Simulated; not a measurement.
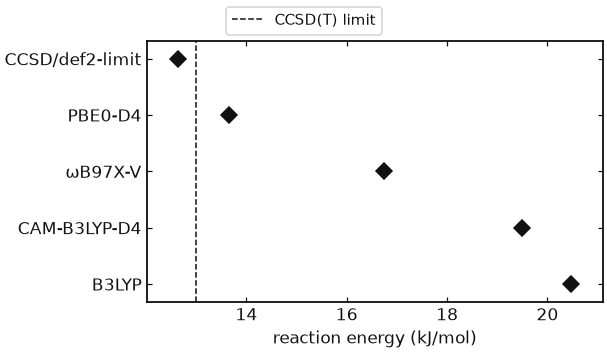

Electronic reaction energy of SbNH₄S ([NH2][SbH][SH]) + CH₄ (C) → CH₅SSb ([CH3][SbH][SH]) + NH₃ (N) (SMILES in brackets) at several levels (functionals in def2-TZVPP unless a basis is named), isolated molecules at PBE0-D4 triple-zeta geometries, minima by their frequencies, no zero-point or thermal terms. The line is frozen-core CCSD(T) at the basis limit (MP2 extrapolated from triple and quadruple zeta, plus CCSD(T) less MP2 in a smaller set). No dispersion term is added to B3LYP. Core potentials past Kr.

Question: What do zero-point energy and temperature add?

Answer: Zero-point change 1.6 kJ/mol; at 298.15 K and 1 bar the CCSD(T) limit plus thermal terms gives an enthalpy of reaction of 14.7 and a free energy of 12.3 kJ/mol (harmonic PBE0-D4 modes, ideal gas).

Question: Which level comes closest to the line (CCSD(T) limit), and which misses most?

Answer: Closest CCSD/def2-limit (12.6 kJ/mol), against 13.0 kJ/mol; farthest B3LYP (20.5 kJ/mol).

Note: outer-core shells are correlated without core-valence functions, which makes the correlated values less sure; spin-orbit coupling is left out, and with Sb it can shift these values.
